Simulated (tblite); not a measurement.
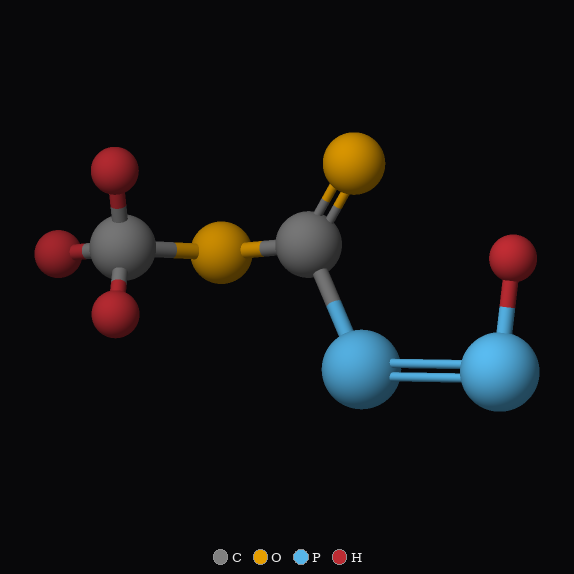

Double and triple bonds are drawn as two and three sticks.

Geometry: a distorted geometry made from a computed force field or distance geometry start structure, not a minimum.

Question: Which formula does it have?

Answer: C2H4O2P2, 10 atoms: 2 carbon, 4 hydrogen, 2 oxygen and 2 phosphorus.

Question: What is its SMILES?

Answer: [H]/P=P\C(=O)OC
